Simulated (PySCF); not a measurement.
# C2H7ClOSi: electronic excitations at several levels of theory, part 2 of 2

PySCF 2.14.0. Atoms count from 0. The steps go on from the part before.

## Step 9: TDDFT and polarisability: wB97X-D/def2-SVPD

What the job is given:

```
{"job": {"kind": "uv", "xc": "wB97X-D", "basis": "def2-SVPD", "ip": true}, "charge": 0, "multiplicity": 1}
C     -0.111217    -0.851621     0.660091
C      1.218734    -1.133779     0.005600
O      2.177943    -0.207514     0.476896
Si     3.797520    -0.291192     0.185476
Cl     4.538671    -2.104610     0.862784
H     -0.875509    -1.557940     0.302983
H     -0.028924    -0.948337     1.752735
H     -0.445285     0.171059     0.431040
H      1.548721    -2.163948     0.232991
H      1.132737    -1.055017    -1.094755
H      4.429762     0.810245     0.947415
H      4.100952    -0.225900    -1.271447
```

Level: TDDFT wB97X-D/def2-SVPD, vertical, gas phase, core orbitals frozen in the response.

Log:

```text
coarse grid: 10848 points
cycle   1  E = -904.8247057715  dE =  3.716e-01  |g| = 6.585e-01  |ddm| = 4.089e+00
cycle   2  E = -904.7982184855  dE =  2.649e-02  |g| = 8.006e-01  |ddm| = 1.565e+00
cycle   3  E = -904.9156708820  dE = -1.175e-01  |g| = 6.889e-02  |ddm| = 7.160e-01
cycle   4  E = -904.9167117899  dE = -1.041e-03  |g| = 2.410e-02  |ddm| = 1.285e-01
cycle   5  E = -904.9168735165  dE = -1.617e-04  |g| = 2.362e-03  |ddm| = 5.239e-02
cycle   6  E = -904.9168758890  dE = -2.373e-06  |g| = 6.058e-04  |ddm| = 9.509e-03
final grid: 94904 points
cycle   7  E = -905.0357612432  dE = -6.251e-05  |g| = 4.027e-03  |ddm| = 8.488e-02
cycle   8  E = -905.0357639023  dE = -2.659e-06  |g| = 2.708e-03  |ddm| = 1.290e-02
cycle   9  E = -905.0357656271  dE = -1.725e-06  |g| = 5.234e-04  |ddm| = 4.176e-03
cycle  10  E = -905.0357656767  dE = -4.961e-08  |g| = 3.351e-04  |ddm| = 9.823e-04
cycle  11  E = -905.0357656990  dE = -2.223e-08  |g| = 3.727e-05  |ddm| = 3.849e-04
cycle  12  E = -905.0357656995  dE = -5.289e-10  |g| = 1.187e-05  |ddm| = 9.740e-05
converged SCF energy = -905.0357656995

Static polarisability (au): isotropic 68.366, principal 60.745 67.600 76.752

Singlet excitations
state   eV       nm        f      main configurations
  1   7.8103    158.7   0.02116   H->L 0.57, H-1->L 0.17, H->L+1 0.10
  2   7.9160    156.6   0.00686   H->L+1 0.49, H->L+2 0.14, H-1->L 0.12
  3   8.1724    151.7   0.00986   H-1->L 0.55, H->L 0.24, H-1->L+2 0.09
  4   8.2713    149.9   0.01947   H-1->L+1 0.54, H-1->L+2 0.17, H->L+1 0.09
  5   8.5025    145.8   0.04433   H-2->L 0.64, H-2->L+1 0.16
  6   8.6677    143.0   0.03767   H->L+2 0.48, H->L+1 0.19
  7   8.8204    140.6   0.02935   H-2->L+1 0.33, H-2->L+2 0.17, H-2->L 0.11
  8   8.8649    139.9   0.02575   H-1->L+2 0.28, H->L+3 0.28, H-2->L+1 0.10
  9   9.0374    137.2   0.02252   H-3->L 0.43, H-3->L+1 0.21
 10   9.1276    135.8   0.01031   H-3->L+1 0.39, H-3->L+2 0.13, H-3->L 0.09

Triplet excitations (Tamm-Dancoff, eV): 7.4671 7.6295 7.8527 7.9797
Vertical ionisation energy (delta-SCF) = 10.7192 eV
```

Run time: 90 s. Hardware: 1 thread of Arm Neoverse V2, shared host; peak memory 0.83 GiB.

Key values: HOMO -10.43 eV, LUMO 2.00 eV; lowest singlet 7.81 eV.

## Step 10: Excited states and response: LC-wPBE/def2-SVPD

Same as in step 9 but for these lines:

```diff
@@ -1,2 +1,2 @@
-{"job": {"kind": "uv", "xc": "wB97X-D", "basis": "def2-SVPD", "ip": true}, "charge": 0, "multiplicity": 1}
+{"job": {"kind": "uv", "xc": "LC-wPBE", "basis": "def2-SVPD", "ip": true}, "charge": 0, "multiplicity": 1}
 C     -0.111217    -0.851621     0.660091
```

Level: TDDFT LC-wPBE/def2-SVPD, vertical, gas phase, core orbitals frozen in the response.

Log:

```text
coarse grid: 10848 points
cycle   1  E = -904.5430156057  dE =  4.123e-01  |g| = 6.573e-01  |ddm| = 4.040e+00
cycle   2  E = -904.5473029812  dE = -4.287e-03  |g| = 7.084e-01  |ddm| = 1.425e+00
cycle   3  E = -904.6368311997  dE = -8.953e-02  |g| = 6.863e-02  |ddm| = 6.108e-01
cycle   4  E = -904.6379160275  dE = -1.085e-03  |g| = 2.353e-02  |ddm| = 1.260e-01
cycle   5  E = -904.6380792453  dE = -1.632e-04  |g| = 2.858e-03  |ddm| = 5.349e-02
cycle   6  E = -904.6380826169  dE = -3.372e-06  |g| = 8.878e-04  |ddm| = 1.106e-02
final grid: 94904 points
cycle   7  E = -904.7853321652  dE = -2.335e-05  |g| = 3.428e-03  |ddm| = 4.626e-02
cycle   8  E = -904.7853331498  dE = -9.846e-07  |g| = 2.890e-03  |ddm| = 8.820e-03
cycle   9  E = -904.7853347914  dE = -1.642e-06  |g| = 4.428e-04  |ddm| = 2.747e-03
cycle  10  E = -904.7853348556  dE = -6.429e-08  |g| = 1.843e-04  |ddm| = 7.841e-04
cycle  11  E = -904.7853348531  dE =  2.529e-09  |g| = 2.160e-05  |ddm| = 3.363e-04
cycle  12  E = -904.7853348534  dE = -2.888e-10  |g| = 5.815e-06  |ddm| = 8.875e-05
converged SCF energy = -904.7853348534

Static polarisability (au): isotropic 66.933, principal 59.581 66.280 74.939

Singlet excitations
state   eV       nm        f      main configurations
  1   8.1197    152.7   0.02235   H->L+1 0.22, H-1->L+1 0.22, H->L 0.21
  2   8.2549    150.2   0.00429   H->L+2 0.21, H->L+1 0.16, H->L+3 0.15
  3   8.6027    144.1   0.00176   H-1->L+2 0.26, H-1->L 0.21, H->L 0.11
  4   8.6999    142.5   0.03420   H-1->L+1 0.29, H->L+1 0.25
  5   8.8973    139.4   0.04548   H-2->L+1 0.65, H-3->L+1 0.14
  6   9.0920    136.4   0.04989   H->L 0.33, H->L+2 0.14, H-1->L 0.14
  7   9.2651    133.8   0.00715   H->L+3 0.26, H-1->L 0.18, H-1->L+2 0.11
  8   9.3027    133.3   0.04763   H-2->L 0.31, H-2->L+2 0.26, H-2->L+3 0.14
  9   9.5039    130.5   0.03317   H-3->L+1 0.44, H-2->L+1 0.09
 10   9.6214    128.9   0.01659   H-3->L+2 0.27, H-3->L 0.23, H-3->L+3 0.19

Triplet excitations (Tamm-Dancoff, eV): 7.5622 7.7768 8.1651 8.2161
Vertical ionisation energy (delta-SCF) = 10.9740 eV
```

Run time: 2.2 min. Hardware: 1 thread of Arm Neoverse V2, shared host; peak memory 0.78 GiB.

Key values: HOMO -11.29 eV, LUMO 2.20 eV; lowest singlet 8.12 eV.

## Step 11: Excited states and response: PBE0/6-31G*

Same as in step 10 but for these lines:

```diff
@@ -1,2 +1,2 @@
-{"job": {"kind": "uv", "xc": "LC-wPBE", "basis": "def2-SVPD", "ip": true}, "charge": 0, "multiplicity": 1}
+{"job": {"kind": "uv", "xc": "PBE0", "basis": "6-31G*"}, "charge": 0, "multiplicity": 1}
 C     -0.111217    -0.851621     0.660091
```

Method: TDDFT PBE0/6-31G*, vertical, gas phase, core orbitals frozen in the response.

Log:

```text
coarse grid: 10848 points
cycle   1  E = -904.8873595587  dE =  3.578e-01  |g| = 6.570e-01  |ddm| = 2.959e+00
cycle   2  E = -904.7553318160  dE =  1.320e-01  |g| = 1.051e+00  |ddm| = 1.528e+00
cycle   3  E = -904.9765358701  dE = -2.212e-01  |g| = 1.062e-01  |ddm| = 1.013e+00
cycle   4  E = -904.9790409875  dE = -2.505e-03  |g| = 3.078e-02  |ddm| = 1.394e-01
cycle   5  E = -904.9792990260  dE = -2.580e-04  |g| = 4.335e-03  |ddm| = 3.721e-02
cycle   6  E = -904.9793033060  dE = -4.280e-06  |g| = 1.163e-03  |ddm| = 5.211e-03
final grid: 94904 points
cycle   7  E = -904.9259287587  dE = -9.203e-06  |g| = 8.771e-03  |ddm| = 1.485e-02
cycle   8  E = -904.9259161726  dE =  1.259e-05  |g| = 1.199e-02  |ddm| = 1.512e-02
cycle   9  E = -904.9259456291  dE = -2.946e-05  |g| = 1.277e-03  |ddm| = 8.900e-03
cycle  10  E = -904.9259459886  dE = -3.595e-07  |g| = 1.031e-04  |ddm| = 1.203e-03
cycle  11  E = -904.9259459909  dE = -2.285e-09  |g| = 2.505e-05  |ddm| = 1.209e-04
cycle  12  E = -904.9259459911  dE = -1.439e-10  |g| = 9.159e-06  |ddm| = 3.651e-05
converged SCF energy = -904.9259459911

Static polarisability (au): isotropic 53.964, principal 46.293 54.862 60.736

Singlet excitations
state   eV       nm        f      main configurations
  1   7.6504    162.1   0.01579   H->L 0.82, H->L+1 0.11
  2   7.8592    157.8   0.01609   H->L+1 0.80
  3   7.9692    155.6   0.00796   H-1->L 0.86
  4   8.2928    149.5   0.01787   H-1->L+1 0.80
  5   8.3529    148.4   0.02264   H-2->L 0.85, H-1->L+1 0.09
  6   8.6704    143.0   0.02823   H-3->L 0.50, H-2->L+1 0.44
  7   8.8825    139.6   0.03848   H-2->L+1 0.32, H-3->L 0.30, H-3->L+1 0.28
  8   9.0616    136.8   0.01813   H-3->L+1 0.69, H-3->L 0.13, H-2->L+1 0.11
  9   9.6908    127.9   0.02971   H->L+2 0.76, H->L+3 0.18
 10   9.8128    126.3   0.01446   H-5->L 0.72, H-4->L 0.18

Triplet excitations (Tamm-Dancoff, eV): 7.2609 7.4596 7.5664 7.8855
```

It took 6.3 s on 1 thread of Arm Neoverse V2, shared host; peak memory 0.51 GiB.

Key values: HOMO -8.36 eV, LUMO 0.68 eV; lowest singlet 7.65 eV.

## Step 12: TDDFT and polarisability: PBE0/def2-SVP

Same as in step 11 but for these lines:

```diff
@@ -1,2 +1,2 @@
-{"job": {"kind": "uv", "xc": "PBE0", "basis": "6-31G*"}, "charge": 0, "multiplicity": 1}
+{"job": {"kind": "uv", "xc": "PBE0", "basis": "def2-SVP"}, "charge": 0, "multiplicity": 1}
 C     -0.111217    -0.851621     0.660091
```

Method: TDDFT PBE0/def2-SVP, vertical, gas phase, core orbitals frozen in the response.

Log:

```text
coarse grid: 10848 points
cycle   1  E = -904.4232686276  dE =  3.145e-01  |g| = 6.458e-01  |ddm| = 3.256e+00
cycle   2  E = -904.2963470858  dE =  1.269e-01  |g| = 1.033e+00  |ddm| = 1.558e+00
cycle   3  E = -904.5075295199  dE = -2.112e-01  |g| = 1.015e-01  |ddm| = 1.029e+00
cycle   4  E = -904.5096714231  dE = -2.142e-03  |g| = 3.219e-02  |ddm| = 1.375e-01
cycle   5  E = -904.5099426426  dE = -2.712e-04  |g| = 4.642e-03  |ddm| = 3.905e-02
cycle   6  E = -904.5099476853  dE = -5.043e-06  |g| = 1.086e-03  |ddm| = 5.461e-03
final grid: 94904 points
cycle   7  E = -904.6180058091  dE = -1.224e-05  |g| = 9.097e-03  |ddm| = 1.958e-02
cycle   8  E = -904.6179901832  dE =  1.563e-05  |g| = 1.286e-02  |ddm| = 1.630e-02
cycle   9  E = -904.6180232561  dE = -3.307e-05  |g| = 1.256e-03  |ddm| = 9.868e-03
cycle  10  E = -904.6180236161  dE = -3.600e-07  |g| = 1.091e-04  |ddm| = 1.271e-03
cycle  11  E = -904.6180236188  dE = -2.642e-09  |g| = 2.370e-05  |ddm| = 1.399e-04
cycle  12  E = -904.6180236189  dE = -1.357e-10  |g| = 7.409e-06  |ddm| = 3.844e-05
converged SCF energy = -904.6180236189

Static polarisability (au): isotropic 55.656, principal 48.806 55.932 62.230

Singlet excitations
state   eV       nm        f      main configurations
  1   7.8321    158.3   0.01356   H->L 0.89
  2   8.0985    153.1   0.00669   H-1->L 0.67, H->L+1 0.28
  3   8.1593    152.0   0.00556   H->L+1 0.56, H-1->L 0.29
  4   8.4681    146.4   0.01662   H-1->L+1 0.83
  5   8.5505    145.0   0.01553   H-2->L 0.84, H-2->L+1 0.12
  6   8.8308    140.4   0.02343   H-3->L 0.50, H-2->L+1 0.40
  7   9.0922    136.4   0.03628   H-3->L 0.37, H-2->L+1 0.36
  8   9.1883    134.9   0.00444   H-3->L+1 0.87
  9   9.2438    134.1   0.03844   H->L+2 0.48, H->L+3 0.39
 10   9.3250    133.0   0.01976   H->L+3 0.48, H->L+2 0.39

Triplet excitations (Tamm-Dancoff, eV): 7.4077 7.6671 7.7802 7.9930
```

Wall time 7.8 s (1 thread of Arm Neoverse V2, shared host); peak memory 0.57 GiB.

In short: HOMO -8.37 eV, LUMO 0.93 eV; lowest singlet 7.83 eV.

## Step 13: Side by side: electronic excitations

Excitations and ground-state properties, with basis size and wall time:

```tsv
run	lowest singlet (eV)	brightest (eV)	f	gap (eV)	α (Å³)	μ (D)	functions	time
LDA/def2-SVPD	6.41	7.46	0.033	6.30	10.90	1.51	170	54 s
PBE/def2-SVPD	6.52	7.54	0.034	6.42	10.73	1.50	170	71 s
B3LYP/def2-SVPD	7.32	8.20	0.044	8.32	10.34	1.51	170	89 s
PBE0/def2-SVPD	7.46	8.43	0.044	8.78	10.24	1.52	170	86 s
BHandHLYP/def2-SVPD	8.12	9.15	0.051	11.00	9.89	1.54	170	89 s
CAM-B3LYP/def2-SVPD	7.74	8.73	0.046	11.11	10.17	1.54	170	97 s
wB97X-D/def2-SVPD	7.81	8.50	0.044	12.43	10.13	1.54	170	90 s
LC-wPBE/def2-SVPD	8.12	9.09	0.050	13.49	9.92	1.58	170	2.2 min
PBE0/6-31G*	7.65	8.88	0.038	9.04	8.00	1.75	92	6.3 s
PBE0/def2-SVP	7.83	9.24	0.038	9.30	8.25	1.45	113	7.8 s
```

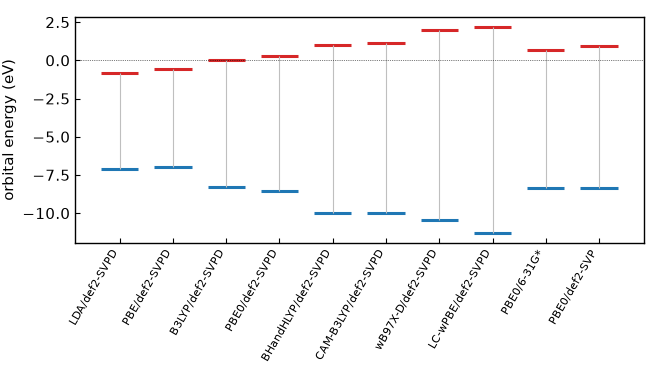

HOMO (blue) and LUMO (red) run by run.

## Step 14: What came out

What follows sums up all 2 parts.

| quantity | value |
| --- | --- |
| point group | C1 |
| rotational constants (main isotopes) | 6.38, 1.51, 1.29 GHz |
| lowest singlet (LDA/def2-SVPD) | 6.41 eV (193 nm), f = 0.016 |
| brightest single state of those computed | state 8, 7.46 eV, f = 0.033 |
| lowest triplet | 6.20 eV |
| vertical ionisation energy (ΔSCF) | 10.32 eV |
| range of the lowest singlet | 6.41 to 8.12 eV |

**Reading.** Single values in the summary come from the first run of each kind that ended normally (LDA/def2-SVPD), which need not be the best level. The optimisation took 8 steps and gained 0.191 eV; among the close pairs (by a distance rule), Si3–Cl4 changed most, from 2.013 to 2.073 Å. No frequency check was run at this level, so the end point may be a saddle. The first singlet state (HOMO→LUMO 0.97) lies at 6.41 eV and is weak; of the 10 states computed, the strongest absorption comes from state 8 at 7.46 eV. The lowest triplet lies 0.22 eV below the lowest singlet (triplets in Tamm-Dancoff, singlets in full TDDFT). ΔSCF puts the ionisation energy at 10.32 eV, 3.22 eV above −ε(HOMO). The lowest singlet runs from 6.41 eV (LDA/def2-SVPD) to 8.12 eV (LC-wPBE/def2-SVPD), while the orbital gap spans 6.30 to 13.49 eV. The lowest state need not be the same one in every run. The runs solved for a few states only, so the brightest column depends on that window.
